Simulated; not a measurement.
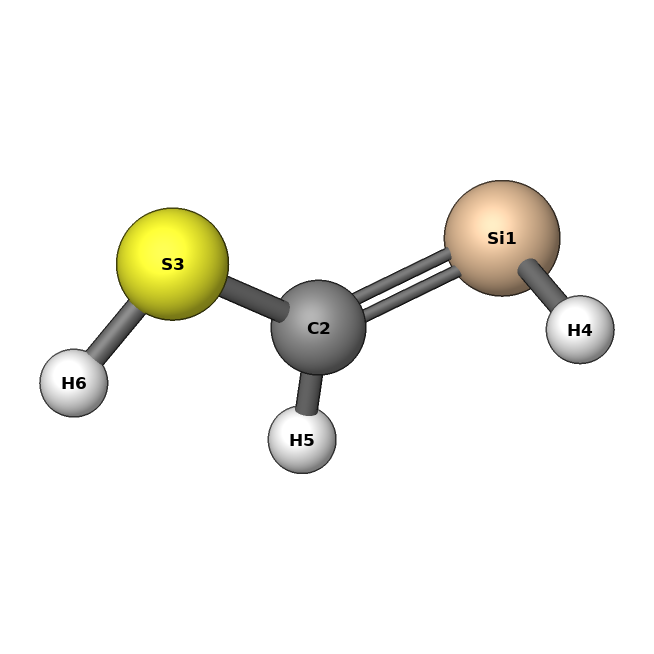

The questions are on Mulliken charges. Charge +1, singlet. The computed structure is the end point of a PBE0-D4/def2-TZVP optimisation. No frequency run is at hand to confirm it as a minimum. Method: RKS PBE0-D4/def2-TZVP.

Give the Mulliken charges atom by atom.

```csv
atom,value (e)
Si1,0.38
C2,−0.13
S3,0.18
H4,0.11
H5,0.23
H6,0.22
```

Mulliken values depend strongly on the basis set and can even reverse the polarity of a bond.

Run time: the PBE0-D4/def2-TZVP relaxation behind this (6 atoms in its input) took 28 s of wall time on 2 threads of Intel Xeon Platinum 8559C. The host was shared with other jobs. The program was a development build.
